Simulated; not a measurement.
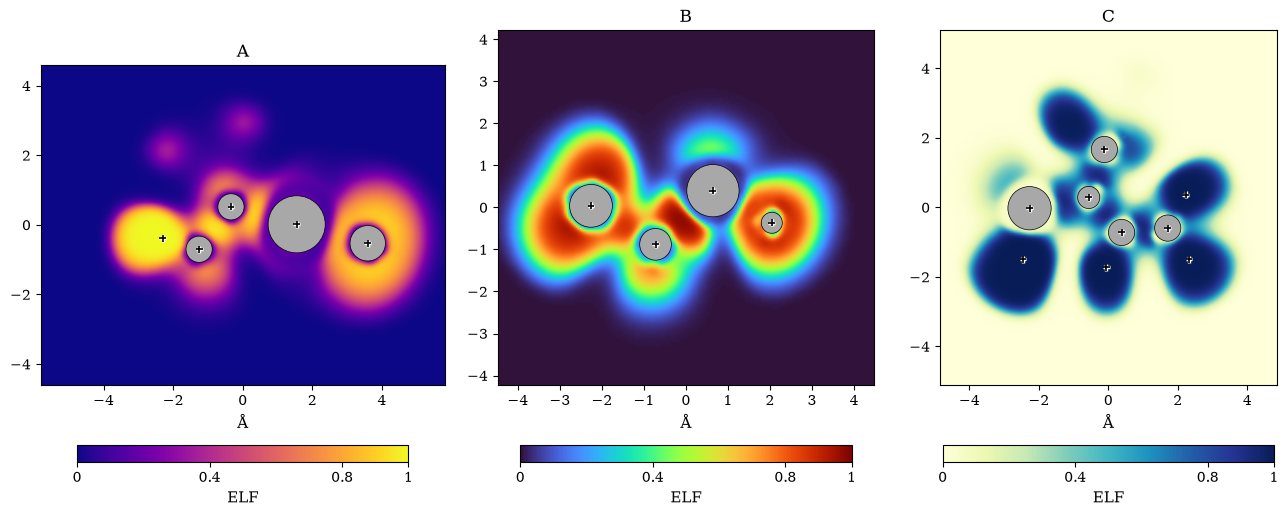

The ELF of 3 systems, each on a plane through atoms (crosses mark nuclei in the plane; grey discs cover the cores).

Computed with an electronic-structure code, RKS PBE0-D4/def2-TZVPP.

System 1: C$_{2}$H$_{5}$ClF$_{2}$Si (SMILES FC[SiH](F)CCl), the plane of atoms Si3, C5 and Cl6. Geometry: PBE0-D4/def2-TZVP.

```xyz
11

F    -1.2192   -1.2523    1.2863
C    -1.4436   -0.5807    0.0875
Si   -0.1459    0.7614   -0.1439
F    -0.3707    1.8995    0.9595
C     1.5630    0.0412    0.0973
Cl    1.8101   -1.1115   -1.2471
H    -2.4544   -0.1592    0.1135
H    -1.4029   -1.3087   -0.7294
H    -0.2767    1.3762   -1.4854
H     1.6511   -0.5113    1.0327
H     2.3546    0.7885    0.0496
```

System 2: C$_{3}$H$_{7}$ClZn, the plane of atoms C3, C2 and Zn4. Geometry: PBE0-D4/def2-TZVP.

| atom | x (Å) | y (Å) | z (Å) |
| --- | --- | --- | --- |
| C | -1.2227 | -0.4973 | 0.4777 |
| C | 0.0775 | 0.2823 | 0.3108 |
| C | 1.2545 | -0.6518 | 0.0489 |
| Zn | -0.0720 | 1.6715 | -1.0548 |
| Cl | -0.2335 | 3.1745 | -2.5327 |
| H | -2.0686 | 0.1461 | 0.7319 |
| H | -1.4884 | -1.0463 | -0.4304 |
| H | -1.1238 | -1.2396 | 1.2801 |
| H | 0.2726 | 0.8290 | 1.2412 |
| H | 2.2077 | -0.1205 | -0.0083 |
| H | 1.1325 | -1.2098 | -0.8840 |
| H | 1.3412 | -1.3933 | 0.8535 |

System 3: C$_{4}$H$_{11}$NSi (SMILES C=CN([SiH3])CC), the plane of atoms N3, C2 and H9. Geometry: PBE0-D4/def2-TZVP.

```csv
atom,x (Å),y (Å),z (Å)
C,-1.5625,-1.5402,0.6403
C,-0.9790,-1.0349,-0.4500
N,0.1550,-0.2508,-0.5168
Si,0.7901,0.3584,-2.0075
C,0.8272,0.1128,0.7193
C,0.1574,1.2606,1.4567
H,-1.2057,-1.3626,1.6461
H,-2.4373,-2.1646,0.5268
H,-1.4102,-1.2515,-1.4236
H,0.7750,1.8474,-2.0422
H,-0.0511,-0.1787,-3.1046
H,2.2061,-0.0689,-2.1737
H,0.8873,-0.7748,1.3591
H,1.8614,0.3841,0.4790
H,-0.8832,1.0260,1.6841
H,0.1741,2.1698,0.8516
H,0.6765,1.4674,2.3957
```

### Which map belongs to which system?

Panel A is system 2, C$_{3}$H$_{7}$ClZn: the plane holds C, Zn, Cl and H. C–C (1.53 Å): the ELF peaks at about 0.95 between the atoms, as expected for localised, covalent bonding. Panel B is system 1, C$_{2}$H$_{5}$ClF$_{2}$Si: the plane holds Si, F, C and Cl. Si–F (1.60 Å): the ELF peaks at about 0.85 in the valence shell of F, 0.6 Å from its nucleus, and is about 0.55 at the midpoint. Panel C is system 3, C$_{4}$H$_{11}$NSi: the plane holds C, N, Si and H. C–C (1.34 Å): the ELF peaks at about 0.90 between the atoms; a multiple bond.

Cost: 3 timed runs behind this (PBE0-D4/def2-TZVPP single point; inputs of 11 to 17 atoms) needed 2.9 to 3.6 s of wall time each, on 4 threads of Intel Xeon 6975P-C or Intel Xeon Platinum 8488C. Launch command of the longest: `dft run in.yaml --threads 4 --pin off --events-out ev --progress --plain --max-ram 11315MiB`. The hosts were shared, and the program was a development build.
